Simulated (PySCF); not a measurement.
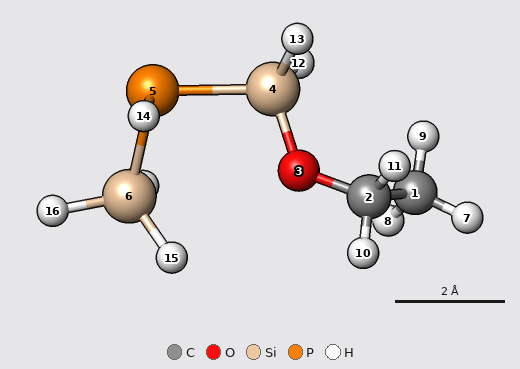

*The input geometry (ball-and-stick view, seen at a tilt; atoms are numbered from 1 in the order of the input).*

Bond lengths as drawn: C–C 1.52 Å, C–H 1.09 to 1.10 Å, C–O 1.40 Å, H–P 1.38 Å, H–Si 1.46 to 1.47 Å, O–Si 1.62 Å and P–Si 2.23 Å.

## C2H11OPSi2: NMR shielding calculation

- system: C2H11OPSi2
- method: GIAO PBE0/pcSseg-1 NMR shielding, non-relativistic, gas phase (PySCF 2.14.0)

The geometry comes from this level: GFN2-xTB. Figures and captions count atoms from 1; the log counts them from 0 in places.

Input file:
```
{"job": {"kind": "nmr", "xc": "PBE0", "basis": "pcSseg-1", "pop": false}, "charge": 0, "multiplicity": 1}
C     -2.389101    -0.300183    -0.900202
C     -1.823538     0.499807     0.261643
O     -0.449302     0.279963     0.442570
Si     0.308624    -1.072449     0.906873
P      2.466708    -0.561982     1.089443
Si     2.786920     0.813377    -0.634061
H     -3.430448    -0.034358    -1.059829
H     -1.825191    -0.088424    -1.805074
H     -2.321831    -1.363921    -0.687632
H     -1.938995     1.572831     0.075427
H     -2.356390     0.244087     1.184536
H      0.179512    -2.160685    -0.066768
H     -0.196353    -1.536975     2.202825
H      2.301179     0.436988     2.023260
H      1.757427     1.838744    -0.815133
H      4.073419     1.471656    -0.396066
H      2.850361    -0.026446    -1.831722
```

The first line tells a small driver script what to run in PySCF; the rest is the geometry in Å.

Hardware: 1 CPU thread, shared host.

Launch command:
```bash
OMP_NUM_THREADS=1 python <driver script> task.json out
```

Output:
```
coarse grid: 14952 points
cycle   1  E = -1077.6851266261  dE =  3.775e-01  |g| = 6.664e-01  |ddm| = 3.550e+00
cycle   2  E = -1077.5624860714  dE =  1.226e-01  |g| = 1.050e+00  |ddm| = 1.499e+00
cycle   3  E = -1077.7663868282  dE = -2.039e-01  |g| = 1.006e-01  |ddm| = 1.062e+00
cycle   4  E = -1077.7683170594  dE = -1.930e-03  |g| = 3.632e-02  |ddm| = 1.177e-01
cycle   5  E = -1077.7686434942  dE = -3.264e-04  |g| = 4.420e-03  |ddm| = 3.630e-02
cycle   6  E = -1077.7686471564  dE = -3.662e-06  |g| = 8.899e-04  |ddm| = 4.131e-03
final grid: 128496 points
cycle   7  E = -1077.8133927146  dE = -2.116e-05  |g| = 1.012e-02  |ddm| = 2.209e-02
cycle   8  E = -1077.8133749119  dE =  1.780e-05  |g| = 1.422e-02  |ddm| = 1.562e-02
cycle   9  E = -1077.8134121108  dE = -3.720e-05  |g| = 1.378e-03  |ddm| = 9.669e-03
cycle  10  E = -1077.8134125229  dE = -4.121e-07  |g| = 1.519e-04  |ddm| = 1.423e-03
cycle  11  E = -1077.8134125282  dE = -5.340e-09  |g| = 3.548e-05  |ddm| = 1.828e-04
cycle  12  E = -1077.8134125285  dE = -2.528e-10  |g| = 1.072e-05  |ddm| = 4.586e-05
```

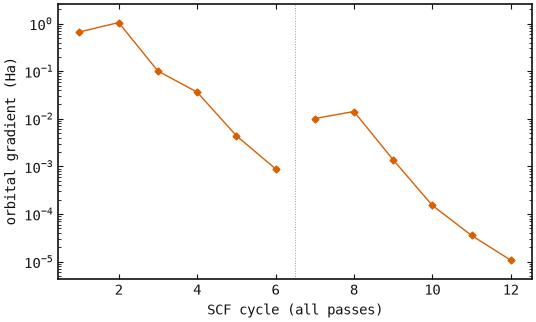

*Convergence of the self-consistent field: orbital gradient against the SCF cycle. The dotted line marks the change from a coarse to the final integration grid.*

The first 6 cycles use a coarse grid, the final grid takes over at cycle 7, and the field converges after 12 cycles in all.

```
converged SCF energy = -1077.8134125285

GIAO shielding tensors (ppm)
atom      isotropic    diamagn.    paramagn.     s11        s22        s33       span
  0 C      167.464     249.770     -82.306    151.253    167.961    183.177     31.924
  1 C      121.955     240.454    -118.498     91.028    106.613    168.225     77.197
  2 O      293.162     401.795    -108.633    237.976    305.133    336.379     98.403
  3 Si     374.080     882.311    -508.231    294.310    371.284    456.645    162.335
  4 P      623.990     970.567    -346.577    589.485    595.109    687.376     97.890
  5 Si     434.757     880.762    -446.005    401.412    435.692    467.166     65.754
  6 H       30.687      27.728       2.958     26.835     27.397     37.828     10.993
  7 H       30.370      31.250      -0.880     26.680     29.208     35.221      8.541
  8 H       30.213      30.676      -0.464     26.165     29.861     34.612      8.447
  9 H       27.570      29.581      -2.011     22.040     27.481     33.189     11.148
 10 H       27.791      29.431      -1.641     22.768     27.491     33.112     10.344
 11 H       26.438      31.436      -4.998     21.957     26.125     31.231      9.274
 12 H       26.465      30.258      -3.793     22.476     25.151     31.768      9.291
 13 H       30.996      32.852      -1.856     25.915     27.327     39.746     13.831
 14 H       27.349      30.445      -3.096     22.689     27.076     32.281      9.591
 15 H       27.619      28.887      -1.268     23.683     25.239     33.933     10.250
 16 H       27.730      29.904      -2.175     24.674     25.120     33.395      8.721
```

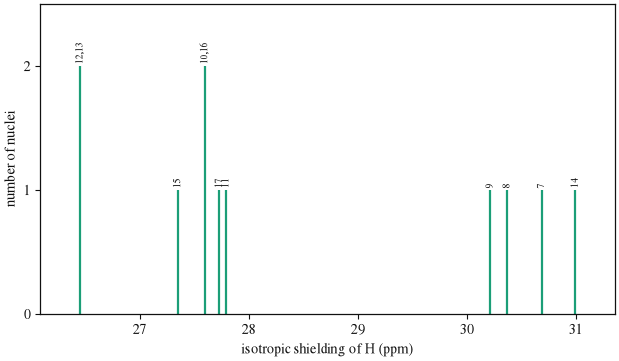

*Isotropic shieldings of the hydrogen nuclei in this fixed geometry, labelled by atom number; shielding grows to the right, so chemical shift grows to the left.*

The least shielded is H12 (26.4 ppm), the most shielded H14 (31.0 ppm).

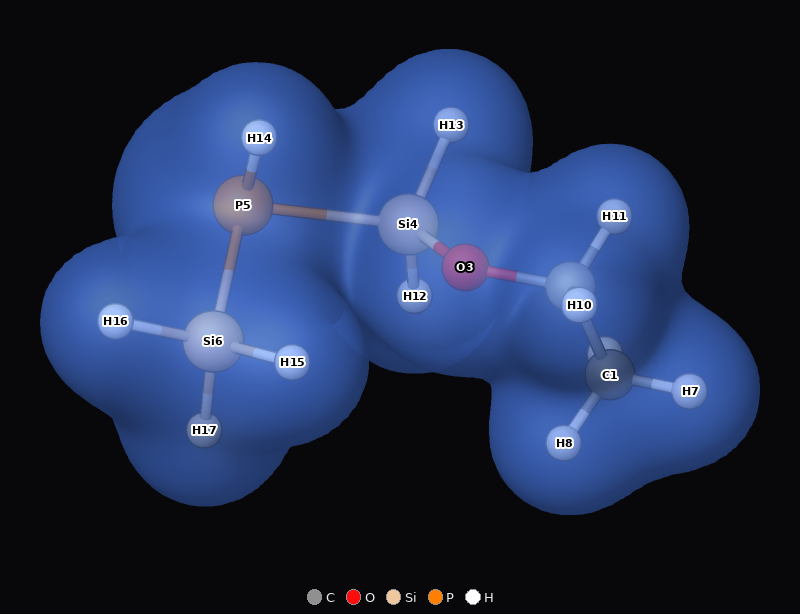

*Isosurface of the total electron density at 0.05 e/Å³ (blue), seen at a tilt.*

At this value the surface is in one piece. On the grid the lowest density along these lines, outside the cores, is 1.7 e/Å³ (C–O, 1.40 Å), 1.7 e/Å³ (C–C, 1.52 Å), 1 e/Å³ (Si–O, 1.62 Å) and 0.66 e/Å³ (Si–P, 2.23 Å).

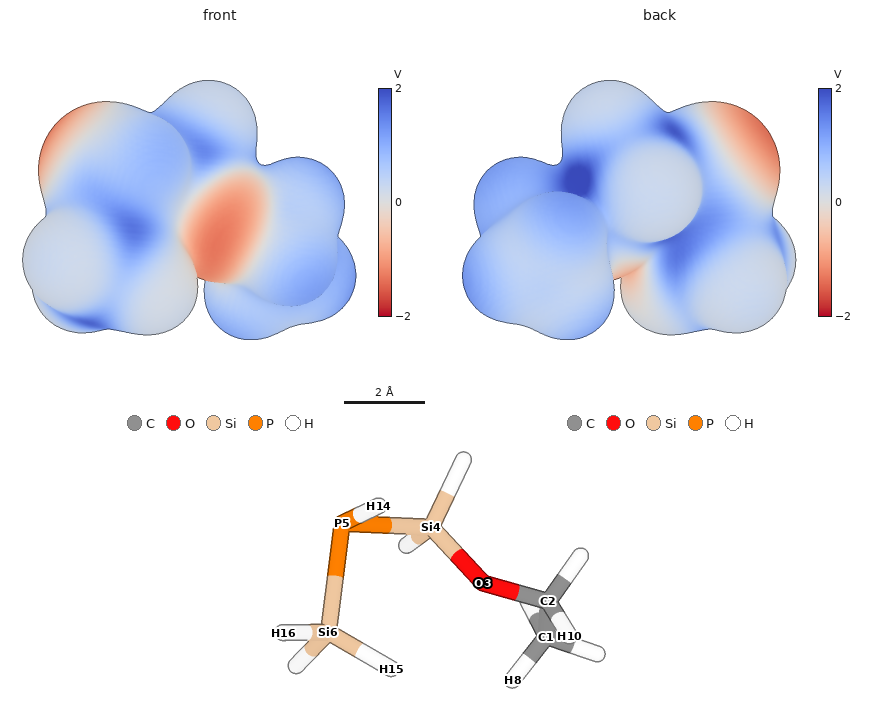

*The electrostatic potential painted on the density surface at 0.004 e/bohr³, seen at a tilt and from behind; red is negative and blue positive. The bare structure is drawn below in the same view.*

A positive charge is drawn to the negative regions and a negative charge to the positive ones.

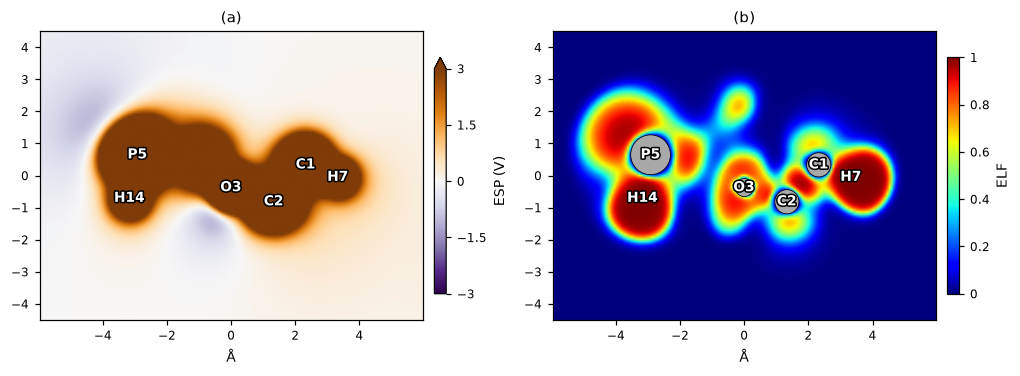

*(a) electrostatic potential; (b) electron localisation function on the plane of atoms C2, C1 and H7. Grey discs, where drawn, cover atomic cores.*

Atoms in the plane: C, O, P and H. C–C (1.52 Å): the ELF peaks at about 0.95 between the atoms (a covalent bond). P–H (1.38 Å): the ELF climbs to about 1 towards the hydrogen.

Summary:

```json
{"quantity": "outcome", "value": "converged"}
{"quantity": "total energy", "value": "−1077.813413 hartree"}
{"quantity": "HOMO", "value": "−7.15 eV"}
{"quantity": "LUMO", "value": "0.13 eV"}
{"quantity": "dipole moment", "value": "2.51 D"}
{"quantity": "isotropic shielding, C", "value": "122.0 to 167.5 ppm"}
{"quantity": "isotropic shielding, O", "value": "293.2 ppm"}
{"quantity": "isotropic shielding, Si", "value": "374.1 to 434.8 ppm"}
{"quantity": "isotropic shielding, P", "value": "624.0 ppm"}
{"quantity": "isotropic shielding, H", "value": "26.4 to 31.0 ppm"}
{"quantity": "wall time", "value": "28 s"}
{"quantity": "peak memory", "value": "0.84 GiB"}
```

Notes:

Settings chosen away from the usual ones: PBE0/pcSseg-1.

Hardware used: one thread of Arm Neoverse V2. The machine was shared with other jobs.
